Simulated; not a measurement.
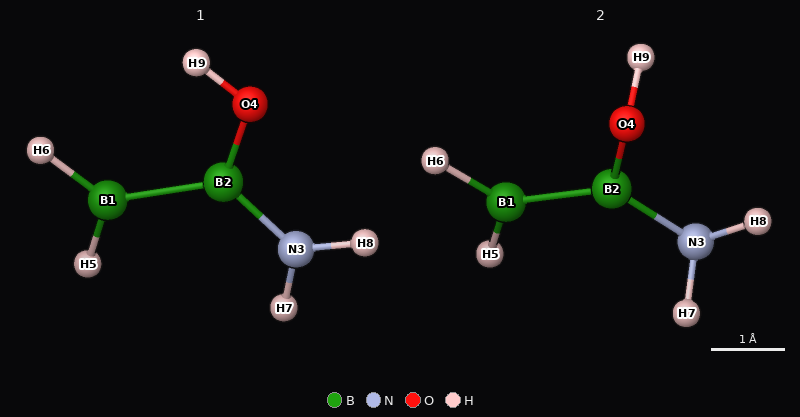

Two geometries of B₂NH₅O, drawn at one scale. One is the start of a relaxation, the other its converged end. Style: ball-and-stick. Shown from a free direction.

These are results of an electronic-structure code, RKS B3LYP-D4/def2-SVP, not measurements. Set-up: no spin polarisation; force threshold 0.015 eV/Å; at most 40 steps.

### Which geometry has the lower energy?

Structure 1 is the relaxed one. The run was meant to prepare an end point of a later path (torsion) calculation, from a guessed geometry; whether the relaxed structure still is that end point isn't judged here. Over 9 geometry steps the energy falls by 130.0 kJ/mol. The largest force component goes from 3 to 0.0058 eV/Å. The atom that moves furthest after the best rigid fit is H9 (0.69 Å). By element the largest moves are H 0.69 Å, O 0.54 Å, N 0.27 Å, B 0.19 Å. Near-neighbour distances that change, for instance: B2–N3 1.508 → 1.409 Å, B1–B2 1.625 → 1.722 Å, O4–H9 1.038 → 0.963 Å, B1–H6 1.254 → 1.213 Å. Among the angles between lasting bonds that change: B2–N3–H8 109.3° → 122.9°, B2–N3–H7 110.2° → 122.7°, B2–O4–H9 106.1° → 111.9°. Among other motions, groups turn about B2–O4 by about 90°. Cost: 26 s on 1 thread of Arm Neoverse V2, on a shared host, peak memory 0.15 GiB.
